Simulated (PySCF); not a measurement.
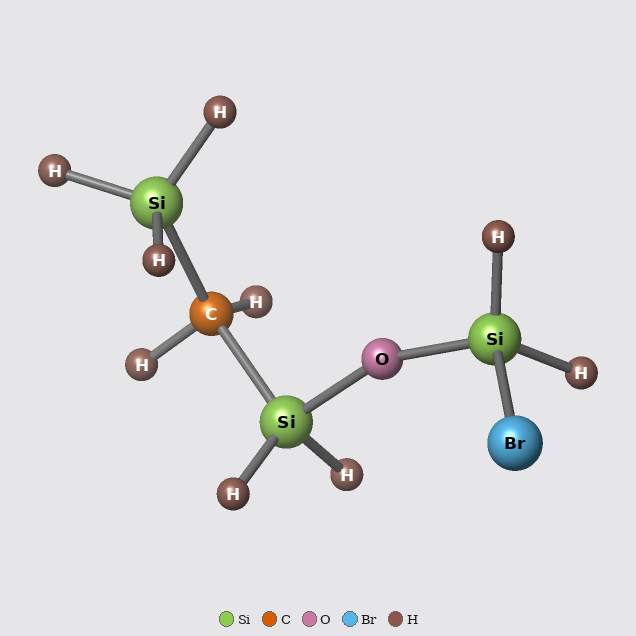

Geometry: a frame of a GFN2-xTB molecular-dynamics simulation, not a minimum. Level of theory: PBE0/pcSseg-1, gas phase (PySCF 2.14.0).

Q: Give the HOMO–LUMO gap at this level.

A: 8.02 eV.

Q: Estimate the HOMO energy (Kohn–Sham orbital).

A: −8.05 eV.

Q: What is the dipole moment?

A: 2.29 D.

The PBE0/pcSseg-1 NMR shielding run behind this (15 atoms in its input) took 77 s of wall time on one thread (processor not recorded).
